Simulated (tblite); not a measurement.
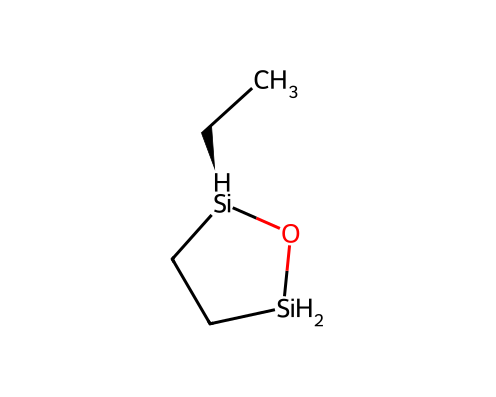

The picture comes from a calculation with tblite.

**Give its SMILES.**

CC[Si@@H]1CC[SiH2]O1

**Give the formula, hydrogens included.**

C4H12OSi2.

**An optimisation with GFN2-xTB gave a structure of which point group?**

C1.

Time and hardware: the GFN2-xTB harmonic vibrations run behind this (19 atoms in its input) took 0.63 s (wall time) on one thread of Arm Neoverse V2, with a peak memory of 0.18 GiB. The host was shared with other jobs.
